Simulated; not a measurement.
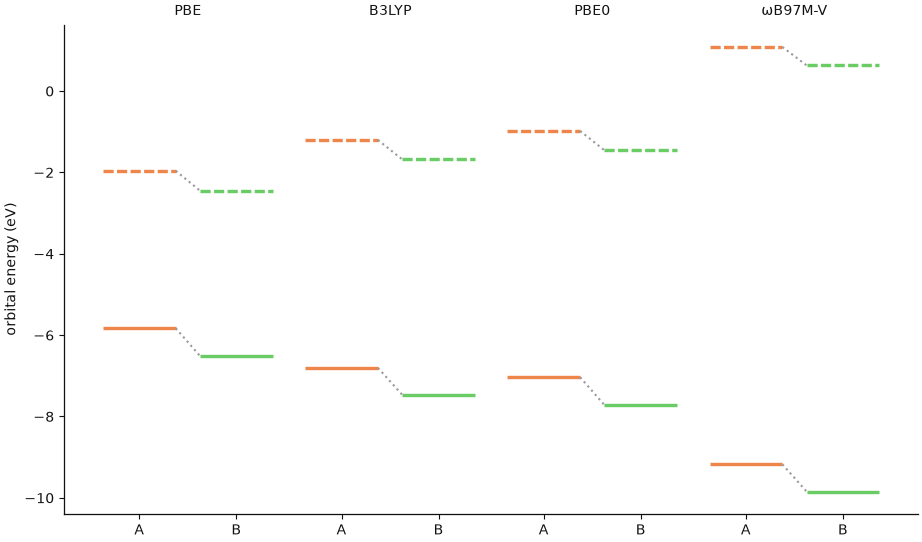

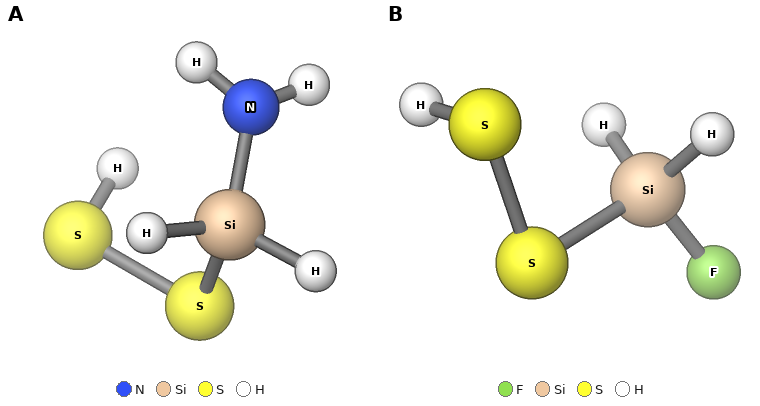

One change: A, SiNH₅S₂ (SMILES N[SiH2]SS), becomes B, SiH₃S₂F (SMILES F[SiH2]SS). NH₂ on Si is replaced by F. HOMO (solid) and LUMO (dashed) computed in def2-TZVPP at PBE0-D4/def2-TZVP geometries, both minima by their frequencies, gas phase. Empty levels above zero depend strongly on the basis.

What does the change do to HOMO and LUMO?

Answer. PBE: the HOMO falls by 0.68 eV, the LUMO falls by 0.49 eV, and the separation goes from 3.87 to 4.06 eV. B3LYP: the HOMO falls by 0.66 eV, the LUMO falls by 0.48 eV, and the separation goes from 5.60 to 5.79 eV. PBE0: the HOMO falls by 0.68 eV, the LUMO falls by 0.47 eV, and the separation goes from 6.05 to 6.26 eV. ωB97M-V: the HOMO falls by 0.67 eV, the LUMO falls by 0.45 eV, and the separation goes from 10.26 to 10.48 eV.

Do the functionals agree on the effect?

Answer. They agree on the direction for both levels; the HOMO shift lies between −0.68 and −0.66 eV and the LUMO shift between −0.49 and −0.45 eV, while the separations themselves differ by up to 6.4 eV between functionals.

Caveats: one conformer of each flexible molecule.
